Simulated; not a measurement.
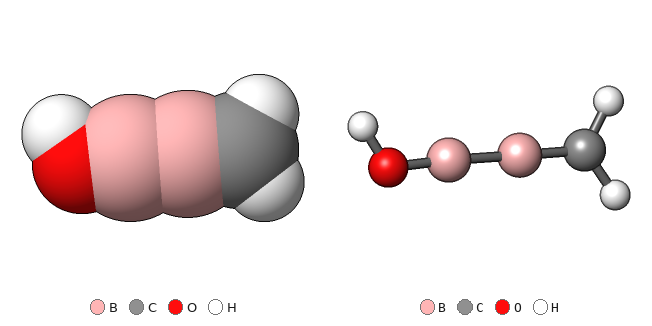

The same structure drawn twice, from different directions.

State: neutral, doublet. The computed structure is the end point of a PBE0-D4/def2-TZVP optimisation. No frequency run is at hand to confirm it as a minimum.

Describe the molecule.

It has 7 atoms: 1 carbon, 3 hydrogen, 2 boron and 1 oxygen (CH₃B₂O). It is an open-shell species. All atoms lie on one plane. Coordination: 2 B linear; 1 C trigonal planar; 1 O bent.

The parts below concern this one geometry. Atoms keep their numbers from picture to picture.

**Electronic properties**

No frequency run is at hand to confirm it as a minimum. Properties computed with UKS PBE0-D4/def2-TZVPP.

**Give the HOMO energy (Kohn–Sham orbital) at this level.**

−5.66 eV.

**What is the dispersion correction?**

−8.3 kJ/mol.

**What is the ⟨S²⟩ of the determinant?**

0.766.

**Charges**

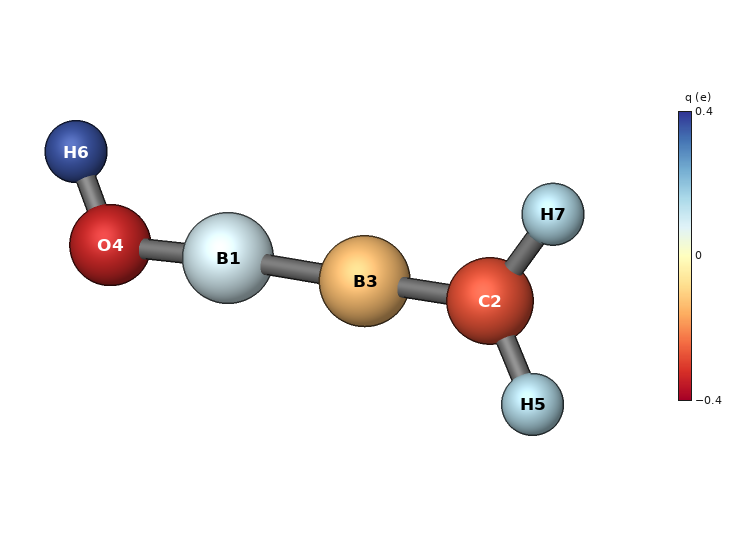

Atoms are coloured by their Mulliken charges. No frequency run is at hand to confirm it as a minimum. Properties computed with UKS PBE0-D4/def2-TZVP.

**Which atom carries the highest charge (most positive or least negative)?**

H6 (0.36 e).

**And the lowest?**

O4 (−0.33 e).

List the Mulliken charges.

```
atom  value (e)
  B1       0.09
  C2      −0.27
  B3      −0.13
  O4      −0.33
  H5       0.14
  H6       0.36
  H7       0.14
```

**Dipole moment**

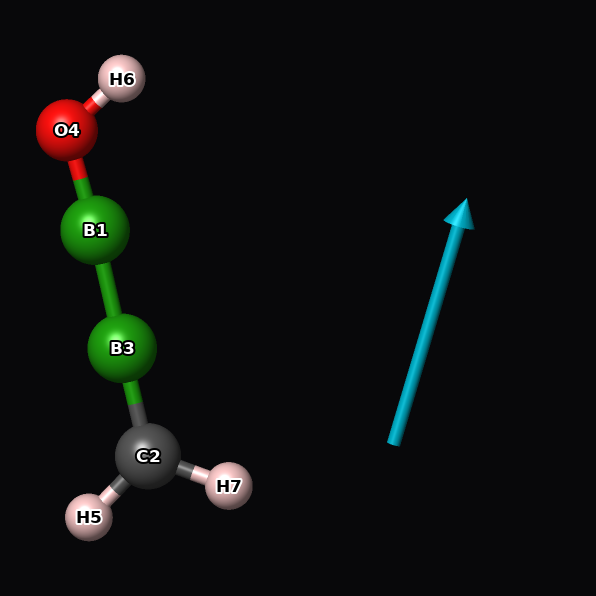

The arrow beside the molecule shows the direction of the dipole moment, from the negative to the positive end (its length means nothing). No frequency run is at hand to confirm it as a minimum. Level of theory: UKS PBE0-D4/def2-TZVP.

**How large is the dipole moment?**

2.93 D; it points from the side of H5 to the side of H6 (the outermost atoms at the two ends).

Mulliken values depend strongly on the basis set and can even reverse the polarity of a bond.

Wall-clock times with 7 atoms in the input: PBE0-D4/def2-TZVPP, 3.4 s; PBE0-D4/def2-TZVP, 3.1 min. They ran on 2 threads of Arm Neoverse V2. Launch command: `dft run in.yaml --threads 2 --pin off --events-out ev --progress --plain --max-ram 4352MiB`. Each time covers all that its run computed. The hosts were shared with other jobs. The program was a development build.
